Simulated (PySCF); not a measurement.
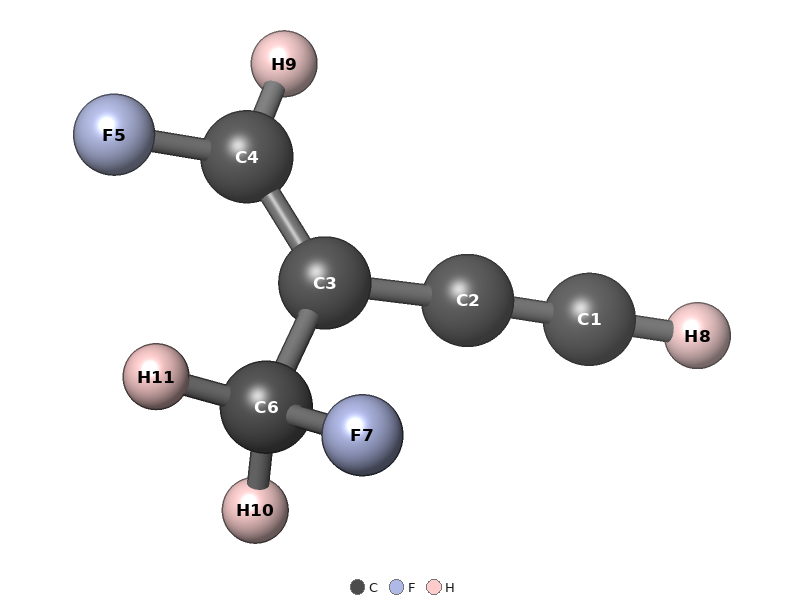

Computed geometry: PBE0-D3(BJ)/def2-SVP optimisation. No frequency run is at hand to confirm it as a minimum. Level of theory: delta-SCF UKS SCAN, pcX-2 on the ionised atom, pcseg-1 elsewhere, non-relativistic (PySCF 2.14.0).

Give the core-electron binding energies (to vacuum) of C1 1s, C2 1s, C3 1s, C4 1s, F5 1s, C6 1s, F7 1s.

```json
{"atom": "C1", "level": "1s", "binding energy (eV)": "290.3"}
{"atom": "C2", "level": "1s", "binding energy (eV)": "291.0"}
{"atom": "C3", "level": "1s", "binding energy (eV)": "291.6"}
{"atom": "C4", "level": "1s", "binding energy (eV)": "293.0"}
{"atom": "F5", "level": "1s", "binding energy (eV)": "693.0"}
{"atom": "C6", "level": "1s", "binding energy (eV)": "293.4"}
{"atom": "F7", "level": "1s", "binding energy (eV)": "691.8"}
```

Cost: the PySCF run behind this (11 atoms in its input) took 56 s of wall time on one thread of Arm Neoverse V1, with a peak memory of 0.56 GiB. The host was shared with other jobs, which can slow a run.
